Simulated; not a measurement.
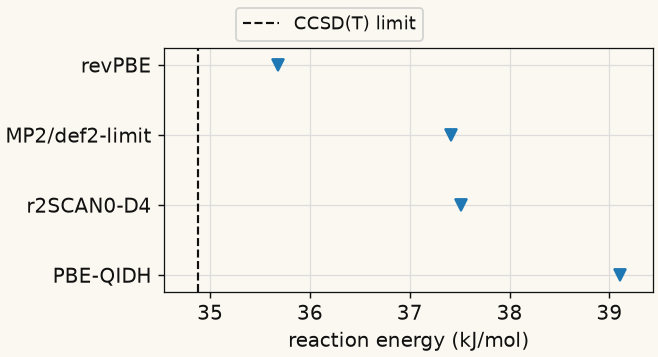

Electronic reaction energy of AlSiH₅Se ([AlH2][Se][SiH3]) + C₂H₇N (CCN) → C₂H₈AlN (CC[NH][AlH2]) + SiH₄Se ([SiH3][SeH]) (SMILES in brackets) at several levels (functionals in def2-TZVPP unless a basis is named), isolated molecules at PBE0-D4 triple-zeta geometries, minima by their frequencies, no zero-point or thermal terms. The line is frozen-core CCSD(T) at the basis limit (MP2 extrapolated from triple and quadruple zeta, plus CCSD(T) less MP2 in a smaller set). PBE-QIDH holds a correlation term that converges slowly with the basis, so part of the distance to the limit is basis error. No dispersion term is added to revPBE and PBE-QIDH. The limit lies 4.1 kJ/mol from CCSD(T)/def2-TZVPP, so the line itself is uncertain by a part of that.

Q: Which level comes closest to the line (CCSD(T) limit), and which misses most?

A: Closest revPBE (35.7 kJ/mol), against 34.9 kJ/mol; farthest PBE-QIDH (39.1 kJ/mol).

Q: Give the values.

A:
| level | kJ/mol | less CCSD(T) limit |
| --- | --- | --- |
| revPBE | 35.7 | 0.8 |
| MP2/def2-limit | 37.4 | 2.5 |
| r2SCAN0-D4 | 37.5 | 2.6 |
| PBE-QIDH | 39.1 | 4.2 |
| CCSD(T) limit | 34.9 | 0.0 |

Note: no scalar relativity up to krypton; outer-core shells are correlated without core-valence functions, which makes the correlated values less sure; one conformer of each flexible molecule.
